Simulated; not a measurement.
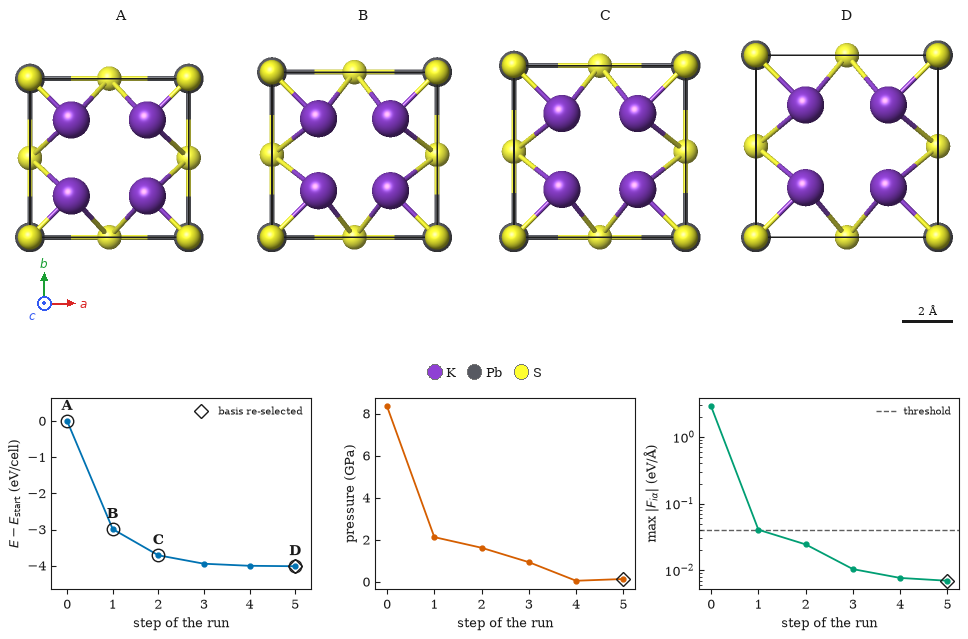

Frames of a relaxation of a crystal of K4PbS3 (a generated structure, set up in P4/mmm) (coarse preliminary run), marked on the history of the run. A ball-and-stick model of the cell of the calculation, seen along the c axis.

All numbers below come from DFT PBE, scalar-relativistic, plane waves, PAW.

Input file:
```yaml
crystal:
  lattice:
    - [6.38264892, 0.0, 0.0]
    - [0.0, 6.38264892, 0.0]
    - [0.0, 0.0, 5.89449555]
  atoms:
    - { symbol: K, position: [0.26041217, 0.26041217, 0.0] }
    - { symbol: K, position: [0.73958783, 0.73958783, 0.0] }
    - { symbol: K, position: [0.73958783, 0.26041217, 0.0] }
    - { symbol: K, position: [0.26041217, 0.73958783, 0.0] }
    - { symbol: Pb, position: [0.0, 0.0, 0.5] }
    - { symbol: S, position: [0.0, 0.5, 0.5] }
    - { symbol: S, position: [0.5, 0.0, 0.5] }
    - { symbol: S, position: [0.0, 0.0, 0.0] }
basis:
  ecutwfc: 420
kpoints:
  mp_grid: { grid: [4, 4, 4] }
hamiltonian:
  xc: pbe
scf:
  occupations: { method: gaussian, width: 0.1 }
  lower_state_search: "off"
output:
  forces: true
  stress: true
  eigenvalues: true
relax:
  adjacent_minimum: "off"
  f_tol: 0.04
  max_steps: 70
  cell: { stress_tol: 0.4 }
```

Command:
```bash
dft run input.yaml --threads 1 --pin off --max-ram 2560MiB --backend cpu --events-out ev --progress --plain --runs-dir out
```

Q: What happens along the run?

A: Over 4 accepted moves (5 points after the start) the energy falls by 4.015 eV per cell of the calculation. Largest force component: 2.9 eV/Å at the start, 0.0069 eV/Å at the end. Pressure: 8.34 GPa at the start and 0.13 GPa at the end. At 1 point the geometry stayed and the basis and grid were re-selected for the new cell (energy shift of 12.2 meV per cell of the calculation at most each time). The largest moves relative to the cell, 0.13 Å, are those of K1, K2, K3 and K4. K1 goes along [1 1 0]. S and Pb stay in place. The drawn cell changes as follows: a = b 6.383 → 7.320 Å (+14.7 %), c 5.894 → 5.276 Å (−10.5 %); the volume changes by +17.7 %. Among the contacts that change: K1–K3 3.324 → 3.993 Å, K1–S8 2.351 → 2.823 Å, Pb5–S6 3.191 → 3.660 Å, Pb5–S8 2.947 → 2.638 Å. Bond angles that change, for instance: S6–K3–S6 105.1° → 90.9°, S6–K3–S7 74.9° → 88.7°, S6–K3–S7 177.1° → 172.7°. The space group stays P4/mmm (No. 123). Cost: 57 s on 1 thread of Intel(R) Xeon(R) Platinum 8488C (Sapphire Rapids) (shared host), peak memory 0.59 GiB. Energy changes below include the shifts from bases selected anew. From step 0 to 1: K atoms move most (0.20 Å), volume +4.0 %, energy −2.989 eV per cell of the calculation. From step 1 to 2: K atoms move most (0.03 Å), volume +2.7 %, energy −0.723 eV per cell of the calculation. From step 2 to 5: K atoms move most (0.07 Å), volume +10.2 %, energy −0.303 eV per cell of the calculation.

| step | E − E(0), meV/atom | largest force component, eV/Å | pressure, GPa | volume, Å³/atom | note |
| --- | --- | --- | --- | --- | --- |
| 0 | 0.00 | 2.8721 | 8.34 | 30.016 |  |
| 1 | -373.69 | 0.0405 | 2.13 | 31.217 |  |
| 2 | -464.11 | 0.0244 | 1.62 | 32.056 |  |
| 3 | -493.27 | 0.0104 | 0.93 | 33.390 |  |
| 4 | -500.40 | 0.0077 | 0.05 | 35.341 |  |
| 5 | -501.93 | 0.0069 | 0.13 | 35.341 | same geometry, new basis |
